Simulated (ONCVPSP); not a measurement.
# An ONCV potential for Fe, from input to tests

Task: generate the file, and judge it by its errors in other configurations, its logarithmic derivatives, its ghosts and its cutoff.

Method: ONCVPSP 4.0.1.1 (patched build), PBE, scalar-relativistic.

**1. Starting point**

The settings as typed:

- element: iron (Fe, Z = 26)
- type: optimised norm-conserving Vanderbilt (ONCV)
- frozen core: [Ar]
- valence charge: 8
- reference configuration: 3d6 4s2
- partial waves: 4s: rc 2.00 bohr, ncon 4, nbas 9, qcut 4.2 1/bohr, 2 projectors, debl 3.1 Ha; p scattering state at 0.35 Ha: rc 1.80 bohr, ncon 4, nbas 9, qcut 4.1 1/bohr, 2 projectors, debl 1.1 Ha; 3d: rc 0.95 bohr, ncon 4, nbas 8, qcut 18.1 1/bohr, 2 projectors, debl 0.7 Ha
- local potential: polynomial inside 0.80 bohr (lpopt 4, dvloc0 6 Ha)
- core correction: Teter function, fcfact 5.5, rcfact 1.15

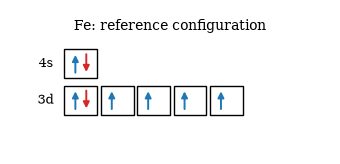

The outer shells as boxes. The arrows follow Hund's rule for the drawing; the calculation itself is spin-unpolarised.

**2. Generation**

Contents of Fe.dat:

```
# ATOM AND REFERENCE CONFIGURATION
# atsym  z   nc   nv     iexc    psfile
  Fe 26.00    5    2        4      upf
#
#   n    l    f
    1    0    2.00
    2    0    2.00
    2    1    6.00
    3    0    2.00
    3    1    6.00
    3    2    6.00
    4    0    2.00
#
# PSEUDOPOTENTIAL AND OPTIMIZATION
# lmax
    2
#
#   l,   rc,      ep,       ncon, nbas, qcut
    0    2.00    0.00    4    9    4.20
    1    1.80    0.35    4    9    4.10
    2    0.95    0.00    4    8   18.10
#
# LOCAL POTENTIAL
# lloc, lpopt,  rc(5),   dvloc0
    4    4    0.80    6.00
#
# VANDERBILT-KLEINMAN-BYLANDER PROJECTORs
# l, nproj, debl
    0    2    3.10
    1    2    1.10
    2    2    0.70
#
# MODEL CORE CHARGE
# icmod, fcfact, rcfact
    3    5.50    1.15
#
# LOG DERIVATIVE ANALYSIS
# epsh1, epsh2, depsh
   -2.00    5.00    0.02
#
# OUTPUT GRID
# rlmax, drl
    6.00    0.01
#
# TEST CONFIGURATIONS
# ncnf
    4
# nvcnf
#   n    l    f
    2
    3    2    6.00
    4    0    1.00
#
    2
    3    2    6.00
    4    0    0.00
#
    2
    3    2    5.00
    4    0    0.00
#
    2
    3    2    6.00
    4    0    1.50
#
```

On the command line:

```bash
oncvpsp.x < Fe.dat > Fe.out
```

What the program wrote to Fe.out (without the consistency checks and plot data):

```text
ONCVPSP  (Optimized Norm-Conservinng Vanderbilt PSeudopotential)
scalar-relativistic version 4.0.1.1, modified

#   n    l    f        energy (Ha)
    1    0    2.00    -2.5720573E+02
    2    0    2.00    -3.0124388E+01
    2    1    6.00    -2.5667700E+01
    3    0    2.00    -3.4550910E+00
    3    1    6.00    -2.2065344E+00
    3    2    6.00    -2.7580115E-01
    4    0    2.00    -1.9448241E-01

Reference configufation results
  iterations    29
  all-electron total energy (Ha)   -1.27244976D+03

Begin loop to  construct optimized pseudo wave functions
and semi-local pseudopoentials for all angular momenta

   Wellstate for l =  0  n =  6
     eigenvalue =   2.9055
     asymptotic potential =   3.4055
     half-point radius =  3.5715

Calculating optimized projector #   1

 for l=   0

    Fraction of norm inside rc  0.196383
    Optimizing pswf for qcut=   4.21 a_B^-1,  ecut=   8.86 Ha
    Residual kinetic energy error=  1.55D-05 Ha

    Energy error per electron        Cutoff
         Ha          eV             Ha
         0.01000     0.27211        2.83
         0.00100     0.02721        4.63
         0.00010     0.00272        6.05
         0.00001     0.00027       23.03

Calculating optimized projector #   2

 for l=   0

    Fraction of norm inside rc  0.129103
    Optimizing pswf for qcut=   4.21 a_B^-1,  ecut=   8.86 Ha
    Residual kinetic energy error=  2.84D-03 Ha

    Energy error per electron        Cutoff
         Ha          eV             Ha
         0.01000     0.27211        7.82
         0.00100     0.02721       10.25
         0.00010     0.00272       46.38
         0.00001     0.00027       75.96

   Wellstate for l =  1  n =  5
     eigenvalue =   0.3500
     asymptotic potential =   0.8500
     half-point radius =  7.6436

   Wellstate for l =  1  n =  5
     eigenvalue =   1.4500
     asymptotic potential =   1.9500
     half-point radius =  3.5518

Calculating optimized projector #   1

 for l=   1

    Fraction of norm inside rc  0.059186
    Optimizing pswf for qcut=   4.11 a_B^-1,  ecut=   8.43 Ha
    Residual kinetic energy error=  1.29D-03 Ha

    Energy error per electron        Cutoff
         Ha          eV             Ha
         0.01000     0.27211        1.18
         0.00100     0.02721       10.52
         0.00010     0.00272       77.41
         0.00001     0.00027       90.68

Calculating optimized projector #   2

 for l=   1

    Fraction of norm inside rc  0.181031
    Optimizing pswf for qcut=   4.11 a_B^-1,  ecut=   8.43 Ha
    Residual kinetic energy error=  2.25D-02 Ha

    Energy error per electron        Cutoff
         Ha          eV             Ha
         0.01000     0.27211       12.19
         0.00100     0.02721       87.73
         0.00010     0.00272      109.29
         0.00001     0.00027      142.27

   Wellstate for l =  2  n =  4
     eigenvalue =   0.4242
     asymptotic potential =   0.9242
     half-point radius =  5.1902

Calculating optimized projector #   1

 for l=   2

    Fraction of norm inside rc  0.482135
    Optimizing pswf for qcut=  18.09 a_B^-1,  ecut= 163.58 Ha
    Residual kinetic energy error=  2.57D-07 Ha

    Energy error per electron        Cutoff
         Ha          eV             Ha
         0.01000     0.27211       87.92
         0.00100     0.02721      109.39
         0.00010     0.00272      126.80
         0.00001     0.00027      140.55

Calculating optimized projector #   2

 for l=   2

    Fraction of norm inside rc  0.059149
    Optimizing pswf for qcut=  18.09 a_B^-1,  ecut= 163.58 Ha
    Residual kinetic energy error=  1.37D-08 Ha

    Energy error per electron        Cutoff
         Ha          eV             Ha
         0.01000     0.27211       67.93
         0.00100     0.02721       93.27
         0.00010     0.00272      114.22
         0.00001     0.00027      131.17

Construct Vanderbilt / Kleinmman-Bylander projectors

B matrix Hermiticity error, ll=   0
   1   2   -1.3057E-04

  Orthonormal projector coefficients  5.8411E+00  3.5637E+00

B matrix Hermiticity error, ll=   1
   1   2   -3.3804E-05

  Orthonormal projector coefficients -1.2792E+01  3.0210E+00

B matrix Hermiticity error, ll=   2
   1   2    5.6974E-05

  Orthonormal projector coefficients -2.3670E+01 -5.5664E+00

Model core correction analysis
  based on d2Exc/dn_idn_j

d2excae - all-electron derivatives

   -2.554679D-02   -7.157213D-03
   -7.155495D-03   -3.123104D-02

d2excps - pseudofunction derivatives with no core correction

   -4.993888D-02   -7.892988D-03
   -7.890641D-03   -3.246302D-02

rms 2nd derivative error    1.222266E-02

rmatch, rhocmatch    1.2684    2.0065

Teter function model core charge with specified parameters

d2excps - pseudofunction derivatives with core correction

   -3.927771D-02   -7.617907D-03
   -7.615943D-03   -3.210366D-02

rms 2nd derivative error    6.887014E-03

Pseudoatom total energy  -21.234205

Diagnostic tests using Vanderbilt-Kleinman-Bylander pseudopotentials
  1 or more projectors used as specified by nproj input data

   l    rcore       rmatch      e in        delta e   norm test  slope test

   0   2.0104599   2.0715018  -0.1944824  -0.0000001   1.0000262   1.0000201
run_diag: lschvkbbe ERROR   2   2   0  60  2.90551758E+00  2.56496582E+00
   0   2.0104599   2.0715018   2.9055176  -0.3405518   0.5952574   0.3716064

   1   1.8052267   1.8600373   0.3500000   0.0000081   1.0001870   1.0001870
run_diag: lschvkbbe ERROR   2   2   1  60  1.45000000E+00  1.25500000E+00
   1   1.8052267   1.8600373   1.4500000  -0.1950000   0.1002925   0.1652069

   2   0.9518046   0.9807035  -0.2758012   0.0000104   1.0001154   1.0001008
   2   0.9518046   0.9807035   0.4241988  -0.0000009   1.0002595   1.0002595

 Testing for bound ghosts
   n   l    E NL Schr. Eq   E Basis Diag.   E Cutoff

       0                       -1.793108     85.65  WARNING - GHOST(-)
   1   0       -0.194483       -0.180453     85.65

       1                       -1.643363    120.27  WARNING - GHOST(-)
   2   1       -0.048653        0.035452    120.27

   3   2       -0.275791       -0.236036    379.51

 Testing for highly-localized positive-energy ghosts
       l    <radius>/rc     E Basis Diag.   E Cutoff

Test configuration 0

   n   l     f        eae           eps        diff
   1   0  2.0000 -257.20572988
   2   0  2.0000  -30.12438750
   2   1  6.0000  -25.66770032
   3   0  2.0000   -3.45509099
   3   1  6.0000   -2.20653441
   3   2  6.0000   -0.27580115   -0.27579074    1.04D-05
   4   0  2.0000   -0.19448241   -0.19448251   -9.44D-08

    Total energies and differences
      AE_ref= -1.27244976D+03  AE_tst= -1.27244976D+03  dif=  0.00D+00
      PS_ref= -2.12342054D+01  PS_tst= -2.12342054D+01  dif=  3.55D-15
      PSP excitation error= -3.55D-15

Test configuration 1

   n   l     f        eae           eps        diff
   1   0  2.0000 -257.52143923
   2   0  2.0000  -30.43309633
   2   1  6.0000  -25.97699549
   3   0  2.0000   -3.76841372
   3   1  6.0000   -2.52035344
   3   2  6.0000   -0.58637748   -0.58365595    2.72D-03
   4   0  1.0000   -0.45307640   -0.45297437    1.02D-04

    Total energies and differences
      AE_ref= -1.27244976D+03  AE_tst= -1.27212896D+03  dif=  3.21D-01
      PS_ref= -2.12342054D+01  PS_tst= -2.09133433D+01  dif=  3.21D-01
      PSP excitation error= -6.38D-05

Test configuration 2

psatom: WARNING lschvkbb convergence error n,l,iter=   1   0  29
ea(ii),et,emin,emax -4.543637E-01 -4.668248E-01 -4.668248E-01 -4.668248E-01
run_config: WARNING for fully non-local PS atom, stg. 1
 WARNING no output for configuration 3

Test configuration 3

psatom: WARNING lschvkbb convergence error n,l,iter=   1   0  12
ea(ii),et,emin,emax -3.259181E-01 -3.428913E-01 -3.428913E-01 -3.428913E-01
run_config: WARNING for fully non-local PS atom, stg. 1
 WARNING no output for configuration 4

Test configuration 4

   n   l     f        eae           eps        diff
   1   0  2.0000 -257.35609578
   2   0  2.0000  -30.27170490
   2   1  6.0000  -25.81527339
   3   0  2.0000   -3.60461330
   3   1  6.0000   -2.35632189
   3   2  6.0000   -0.42432605   -0.42322040    1.11D-03
   4   0  1.5000   -0.31936599   -0.31943719   -7.12D-05

    Total energies and differences
      AE_ref= -1.27244976D+03  AE_tst= -1.27232172D+03  dif=  1.28D-01
      PS_ref= -2.12342054D+01  PS_tst= -2.11061342D+01  dif=  1.28D-01
      PSP excitation error= -3.48D-05
```

It took 5.3 s on 1 thread of Neoverse-N1, shared host.

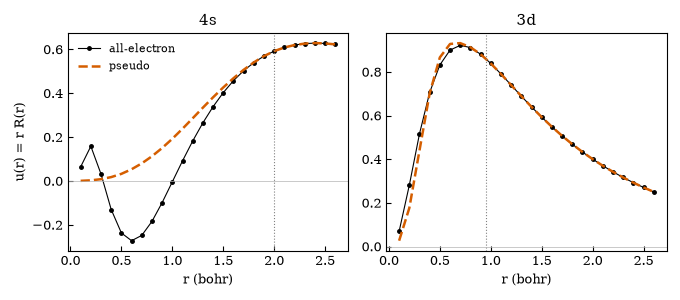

All-electron and pseudo partial waves (4s, 3d), with the matching radii dotted. The curves join 26 sampled radii, too few to resolve the innermost nodes.

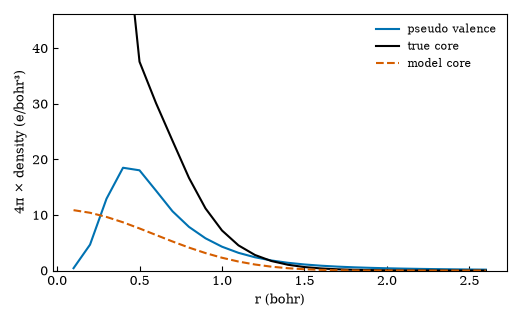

Valence density, true core and model core. The true core is left out near the nucleus, where the program caps it.

**3. Transferability, from the output's test configurations**

2 tests gave no usable energy difference (3d6 4s0; 3d5 4s0).

Energies count from the reference configuration 3d6 4s2; the error is all-electron less pseudo.

| valence configuration | charge | ΔE all-electron (eV) | error AE − PS (meV) |
| --- | --- | --- | --- |
| 3d6 4s1 | +1 | 8.729 | -1.7 |
| 3d6 4s1.5 | +0.5 | 3.484 | -0.9 |

**4. Logarithmic derivatives**

Taken from the files of the generation run. The phase is arctan(r·R′/R) of the radial function R, unwrapped, with energies in Ha. A pole is an energy at which the radial function vanishes at the test radius. The pseudo phase is shifted by a multiple of π to meet the all-electron one at the reference energy. Levels narrower than the energy grid can be missing from the poles. The last column is the largest difference on the grid between −0.5 and +0.5 Ha.

| channel | radius (bohr) | reference (Ha) | poles AE | poles PS | window around the reference with phases within 0.05 rad (Ha) | largest difference near zero (rad) |
| --- | --- | --- | --- | --- | --- | --- |
| s | 2.03 | -0.19 | 2.18 | -1.78, 2.18 | -1.5 to 4.8 | 0.001 |
| p | 1.83 | 0.35 | 4.00 | -1.57, 4.07 | above -1.2 | 0.004 |
| d | 0.96 | -0.28 | 2.97 | 2.97 | the whole range | 0.000 |

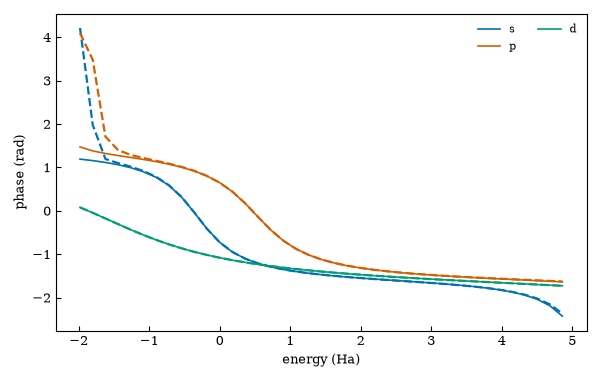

Phases by channel: all-electron solid, pseudo dashed.

**5. Plane-wave cutoff and ghosts**

Read off the output, the cutoffs (Ha) at which the residual kinetic energy of the hardest occupied pseudo-wave falls to 1 and 0.1 mHa per electron: 109 Ha and 127 Ha.

The program's own ghost test: GHOST(-) flagged for s at -48.8 eV, p at -44.7 eV; no localised positive-energy state flagged.

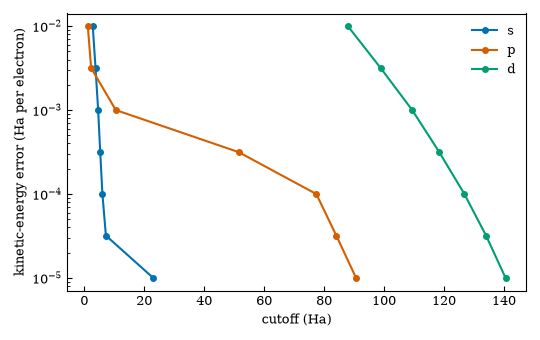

Convergence profile of the first projector's wave in each channel.

**6. Results**

```
                                                quantity                                     value
  cutoffs for 1 and 0.1 mHa per electron, occupied waves                         109 Ha and 127 Ha
                                            bound ghosts            s at -48.79 eV, p at -44.72 eV
                                          GHOST(+) flags                        none at low energy
                            largest test error (AE − PS)  -1.7 meV, for 3d6 4s1 (2 tests unsolved)
largest phase difference near zero energy, channels read                                 0.004 rad
 rms error of d²Exc/dn², without and with the model core                        12.22 and 6.89 mHa
```

What this shows: It has a bound ghost (s, p), a state that the atom doesn't have, and that rules the file out. The worst unpolarised test, 3d6 4s1, is off by 1.7 meV on 8.7 eV; by total energies transferability rates as very good where solved. Atomic tests can pass in spite of a ghost, since they solve only for the levels asked. Of the tests 2 gave no usable energy difference, which is a warning in itself. The potential is very hard: the looser tolerance needs 109 Ha. At the looser tolerance the 3d wave is the slowest; 4s needs 5 Ha. Near zero energy the phases of the channels with partial waves agree within 0.004 rad. The pseudo curves have poles with no partner nearby in the atom's: s at -1.78 Ha, p at -1.57 Ha. These are tests on the free atom; a crystal test is still owed.
